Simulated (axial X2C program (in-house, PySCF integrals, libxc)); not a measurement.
Relativistic diatomic calculation for CnF⁺

CnF⁺, single determinant with Ω = 2 (not the lowest found). The distance is the PBE0 minimum at charge 1. Computed at this level: expectation values, HF and Kohn-Sham, two-component X2C with atomic mean-field Coulomb and Gaunt terms, Cn dyall-cv3z, F dyall-av3z (cores contracted) (axial X2C program (in-house, PySCF integrals, libxc)).

Output:
```
two-component X2C + atomic mean field  PBE0
basis functions 268  fitting functions 1204  grid points 5075
iter        total energy     max residual
   1     -47356.798688717     7.61e-01
   2     -47356.804336249     6.10e-04
   3     -47356.804336658     2.45e-04
   4     -47356.804336100     3.65e-04
   5     -47356.804337033     7.11e-05
   6     -47356.804337091     4.32e-06
   7     -47356.804337091     1.39e-06
converged
one-electron -64068.67516285  Coulomb 17219.67449257  exact exchange -178.96578648  xc functional -553.07689831  nuclear repulsion 286.62580796  atomic mean-field constant -62.38678998
```

Expectation values by level of theory:

| quantity | PBE0 | HF | TPSSh | LDA | r2SCAN |
| --- | --- | --- | --- | --- | --- |
| effective field for an electron dipole moment (GV/cm) | −1130 | −1970 | −1050 | −890 | −1080 |
| field gradient at the first nucleus (a.u.) | −9.58 | −24.6 | −8.23 | −4.86 | −8.31 |
| field gradient at the second nucleus (a.u.) | 1.62 | 2.80 | 1.60 | 1.54 | 1.58 |
| A∥/gI, first nucleus (MHz) | 11000 | 10700 | 10700 | 10100 | 10900 |
| A∥/gI, second nucleus (MHz) | 227 | 178 | 220 | 219 | 230 |

Each column comes from one determinant with 2 or more unpaired spinors, which can mix states, in a basis with contracted cores. The levels disagree widely: the effective field runs from −1970 to −890 GV/cm and the field gradient at the first nucleus runs from −24.6 to −4.86 a.u. They may not all have settled in the same state, and these values aren't reliable properties of the molecule.

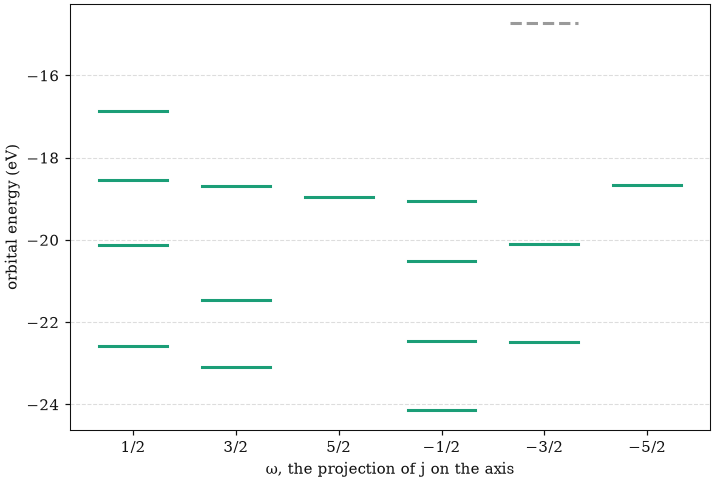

**Figure 1.** Orbital energies (PBE0) near the frontier at 1.86 Å, filled (solid) and empty (dashed). The highest filled spinor (1/2; 35 % Cn d, 27 % F p) lies at −16.86 eV, the lowest empty one (−3/2; 62 % Cn d, 32 % F p) at −14.74 eV.

Input:
```
{"zs": [112, 9], "q": 1, "bas": ["dyall-cv3z", "dyall-av3z"], "r0": 1.86, "levels": ["PBE0", "HF", "TPSSh", "LDA", "r2SCAN"], "nst": 3}
```

The line is the task of a batch: nuclear charges, charge, bases, the levels to run, a first guess of the distance and further settings. This report covers the levels named above. The log is that of the reference distance.

Launched within a batch (the task file carries these settings):
```bash
python <driver script> task.json out
```

Results in brief:

```
   quantity                                                                 value
    outcome                       converged; the levels of theory disagree widely
   hardware  1 thread of Arm Neoverse N1, 16 GiB of memory available, shared host
  wall time                                                                  12 s
peak memory                                                              0.51 GiB
```
